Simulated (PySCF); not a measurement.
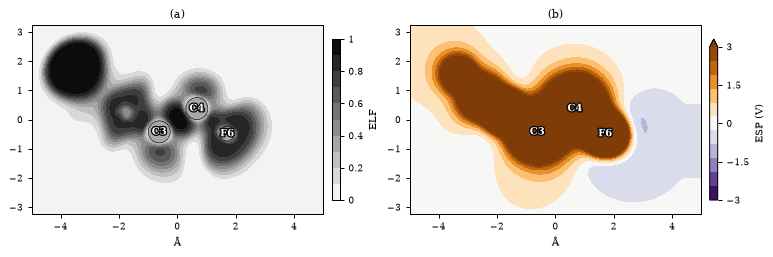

*C3H6F2O (SMILES COCC(F)F). (a) ELF; (b) electrostatic potential on the plane of atoms C3, C4 and F6. Grey discs cover the atomic cores in the ELF map.*

Geometry: GFN2-xTB, MD frame at 250 fs, 400 K.

Method: PBE0/pcSseg-1, SCF density, gas phase, non-relativistic (PySCF).

```tsv
atom	x (Å)	y (Å)	z (Å)
C	1.4002	0.0529	0.6458
O	0.3473	0.9917	0.7867
C	-0.7081	0.9556	-0.0710
C	-1.9327	0.2102	0.4205
F	-1.7413	-1.1479	0.1638
F	-2.9753	0.5319	-0.3674
H	2.0271	0.0544	1.5569
H	0.9778	-0.8953	0.4827
H	2.0352	0.3217	-0.2244
H	-1.0271	2.0098	-0.2300
H	-0.4380	0.6274	-1.0875
H	-2.2112	0.2610	1.4501
```

> Read the bonding off the picture.

- Atoms in the plane: C and F.
- C–F (1.35 Å): the ELF peaks at about 0.80 between the atoms (a shared but strongly polarised pair).
- C–C (1.52 Å): the ELF peaks at about 1 between the atoms: localised, covalent bonding.
- The ELF also peaks beside F6, away from the bonds: lone-pair regions.
- Outside the dense part of the molecule the potential is most negative (−0.9 V) near F6.

Run time: the PBE0/pcSseg-1 NMR shielding run behind this (12 atoms in its input) took 20 s of wall time on one thread of Arm Neoverse N1, with a peak memory of 0.6 GiB. The host was shared with other jobs.
